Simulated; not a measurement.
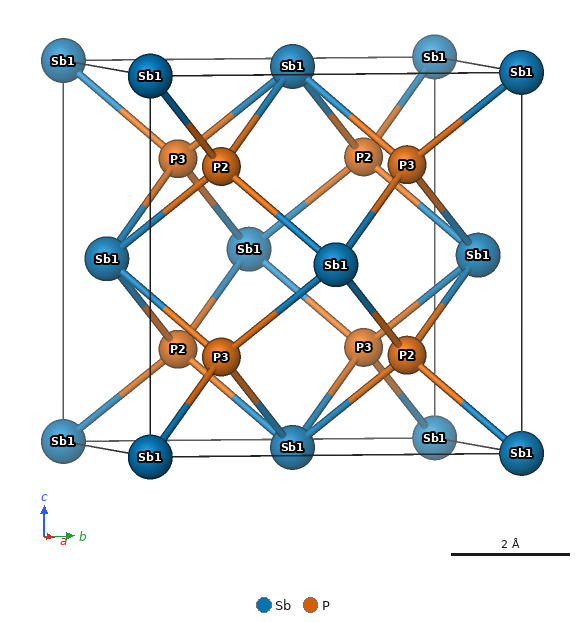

**Figure 1.** The structure (ball-and-stick view of the cell 4 times as large as that of the calculation, set on its symmetry axes, seen at an oblique angle; atoms are numbered from 1 in the order of the input).

## Run report: SbP$_{2}$, single-point calculation

The run: single-point calculation of SbP$_{2}$ (Fm-3m, 3 atoms in the cell). Method and program: DFT, PBE, plane waves, PAW, no spin polarisation.

The structure was made by swapping elements on the sites of another compound; it need not be a known phase. Figures and captions count atoms from 1; the log counts them from 0 in places.

**The input**
```yaml
crystal:
  lattice:
    - [0.0, 3.2448262781, 3.2448262781]
    - [3.2448262781, 0.0, 3.2448262781]
    - [3.2448262781, 3.2448262781, 0.0]
  atoms:
    - { symbol: Sb, position: [0.0, 0.0, 0.0] }
    - { symbol: P, position: [0.25, 0.25, 0.25] }
    - { symbol: P, position: [0.75, 0.75, 0.75] }
basis:
  ecutwfc: 420
kpoints:
  mp_grid: { grid: [12, 12, 12] }
hamiltonian:
  xc: pbe
scf:
  occupations: { method: fermi_dirac, width: 0.1 }
  initial_density: { chi_scale: 0.0 }
output:
  forces: true
  eigenvalues: true
  stress: true
```

Hardware: 1 thread of Intel Xeon (Granite Rapids), 192 GiB of memory available, shared host.

Run as:
```bash
dft run input.yaml --threads 1 --pin off --max-ram 2560MiB --backend cpu --events-out ev --progress --plain --runs-dir out
```

**What the program printed**
```
Engine: dft, x86_64-unknown-linux-gnu
Pseudopotentials: kind: paw
Pseudopotential: Sb, paw, valence charge 15, recommended cutoff 420 eV (normal), Sb.paw
Pseudopotential: P, paw, valence charge 5, recommended cutoff 420 eV (normal), P.paw
Functional definition: PBE
  parameter kappa = 0.804
  parameter beta = 0.06672455060314922
  exchange = pbe_x(kappa = kappa, mu = beta*pi^2/3)
  correlation = pbe_c(beta = beta)
Crystal: 3 atoms, lattice volume = 68.329 Å³
Basis set: ecut = 420 eV, 1363 PW (Γ), exchange–correlation on 64×64×64 points (8 copies of the dense FFT grid, shifted against one another)
Bands: 17, of which v1, the nominal top of the filled ones, is band 13 counted from 1 (12 counted from 0)
Symmetry: 48 space group operations
Space group: Fm-3m (ITA 225), of the structure as read, at distance tolerance 4.1e-5 Å
k-points: 72 of 1728
Non-local potential: Sb, projectors of the file, l = 0: 2, l = 1: 2, l = 2: 2, l = 3: 2
Non-local potential: P, projectors of the file, l = 0: 2, l = 1: 2, l = 2: 2
PAW form: soft (Blöchl's): semilocal exchange-correlation on the pseudo side does not see the compensation charge
PAW one-centre angular grid: Sb, 590 points (default); XC on 64 Gauss nodes
PAW one-centre angular grid: P, 110 points (default); XC on 64 Gauss nodes
Initial density: superposition of atomic densities (chi_scale 0, normalization cell)
Initial wavefunctions: pseudopotential atomic-orbital guess
Functional: x = pbe(κ = 0.804, μ = 0.2195149727645171), c = pbe(β = 0.06672455060314922)
SCF iter   1: F=—  HF=-7993.767530 eV  |F-HF|=—  |Δ(HF+E_count)|=         —  Δρ=2.09e-2  dr2=4.36e-1  ethr=3.10e-3  ⟨swp⟩=6.2  Hψ=7028  notcnv=0
preconditioner: auto → Kerker (q_TF=auto, 2.307 Å⁻¹)  [metal: Δε(μ)=0.010 eV  Ē_g=8.167 eV  σ=0.100 eV  W_gap=0.02  n_scr=14 (ndim 8)  ℏωp=17.4 eV  f_vac=0.005  D(μ)=2.28/eV (n_scr^D=14)]
SCF iter   2: F=—  HF=-7993.701153 eV  |F-HF|=—  |Δ(HF+E_count)|=   6.64e-2  Δρ=1.36e-2  dr2=1.86e-1  ethr=1.74e-3  ⟨swp⟩=1.3  Hψ=1840  notcnv=0
SCF iter   3: F=—  HF=-7993.657880 eV  |F-HF|=—  |Δ(HF+E_count)|=   4.33e-2  Δρ=1.39e-3  dr2=2.16e-3  ethr=7.42e-4  ⟨swp⟩=2.5  Hψ=1945  notcnv=0
SCF iter   4: F=—  HF=-7993.659032 eV  |F-HF|=—  |Δ(HF+E_count)|=   1.15e-3  Δρ=5.96e-4  dr2=5.67e-4  ethr=8.65e-6  ⟨swp⟩=2.2  Hψ=1892  notcnv=0
SCF iter   5: F=—  HF=-7993.659517 eV  |F-HF|=—  |Δ(HF+E_count)|=   4.85e-4  Δρ=1.88e-4  dr2=4.02e-5  ethr=2.27e-6  ⟨swp⟩=2.0  Hψ=1772  notcnv=0
SCF iter   6: F=—  HF=-7993.659564 eV  |F-HF|=—  |Δ(HF+E_count)|=   4.70e-5  Δρ=4.48e-5  dr2=1.63e-6  ethr=1.61e-7  ⟨swp⟩=2.8  Hψ=2290  notcnv=0
SCF iter   7: F=-7993.659568 eV  HF=-7993.659568 eV  |F-HF|=1.94e-7  |Δ(HF+E_count)|=   3.76e-6  Δρ=1.01e-5  dr2=7.62e-8  ethr=4.00e-10  ⟨swp⟩=6.2  Hψ=7072  notcnv=0
SCF 1 converged in 7 iterations: F = -7993.659568 eV  dr2 = 7.62e-8
  greatest PAW one-centre occupation: 0.996 electrons in one spin orbital (limit 2), on the Sb atom at site 0 (counted from 0), in its partial waves of l = 2
SCF converged after 7 iterations
Free energy (F): -7993.659568 eV
Harris-Foulkes:  -7993.659568 eV  (|F-HF|=1.94e-7)
Internal energy: -7993.587598 eV  (E = F + TS)
E sigma→0 (E₀):  -7993.623583 eV
Entropy (-TS):   -0.071970 eV (-23.990 meV/atom)
Fermi energy:    8.326208 eV
--- Per-component energies (eV) ---
  E_band       = -169.122137
  E_kinetic    = 341.833509
  E_local      = -1916.310411  (includes V_loc(G=0)·N_el)
  E_nonlocal   = 430.452693
  E_hartree    = 849.192462
  E_xc         = -258.653886
  E_vxc        = -214.234189  (∫ρ·V_xc dr)
  E_paw        = -5713.933035  (= ΣΔE_a)
  E_vpaw       = -509.241173  (= ΣTr[D̂ρ^β])
  E_aug_tail   = 0.000005  (compensation charges beyond the density's cutoff)
  E_ewald      = -1726.168935
  E_smearing   = -0.071970  (= −TS)
  E_closure    = 0.000000  (closes the sum)
  Σ components = -7993.659568   (vs F -7993.659568, Δ=0.00e0)
--- Forces (eV/Å), atoms counted from 1 ---
  atom   1  Sb    -0.00000000     0.00000000    -0.00000000
  atom   2  P     -0.00000000     0.00000000     0.00000000
  atom   3  P      0.00000000     0.00000000     0.00000000
  max |Σ_I F_I| component: 5.55e-17 eV/Å
--- Stress (GPa, compression-positive) ---
        0.058325      -0.000000       0.000000
        0.000000       0.058325      -0.000000
       -0.000000      -0.000000       0.058325
  P = ⅓ Tr σ = 0.0583 GPa (0.583 kbar)
--- Band table (eV; the first three rows and the last of 72) ---
  k-point 0: bands = ["-21.0549", "-21.0549", "-21.0549", "-21.0471", "-21.0471", "-5.3390", "0.3954", "3.8906", "5.6329", "5.6329", "5.6329", "6.1061", "6.1061", "6.1061", "10.0834", "10.0834", "10.0834"]
  k-point 1: bands = ["-21.0549", "-21.0548", "-21.0548", "-21.0471", "-21.0471", "-5.2746", "0.2983", "3.4471", "5.3393", "5.4191", "5.4191", "6.3003", "6.3003", "7.0389", "10.0589", "10.0589", "10.0683"]
  k-point 2: bands = ["-21.0550", "-21.0544", "-21.0544", "-21.0470", "-21.0470", "-5.0824", "-0.0086", "2.6156", "5.1042", "5.1042", "5.4023", "6.5263", "6.5263", "8.2944", "10.1138", "10.1138", "10.1835"]
  k-point 71: bands = ["-21.0543", "-21.0543", "-21.0511", "-21.0474", "-21.0463", "-2.0056", "-2.0056", "-1.8666", "2.6150", "5.5795", "5.5795", "7.8690", "9.7505", "9.9462", "10.4324", "12.6472", "12.6472"]
```

**Results in brief**

- outcome: converged
- space group (tolerance 0.01 Å): Fm-3m (225)
- electrons treated: 25
- free energy: −7993.6596 eV
- Fermi energy: 8.326 eV
- gap on the k-point mesh: none (metallic)
- pressure: 0.06 GPa
- largest force (length of the vector): under 0.001 eV/Å
- wall time: 2.6 s
- peak memory: 0.41 GiB

**Notes**

Settings chosen away from the usual ones: scf.occupations.method set to fermi_dirac (from gaussian); scf.initial_density.chi_scale set to 0.0.
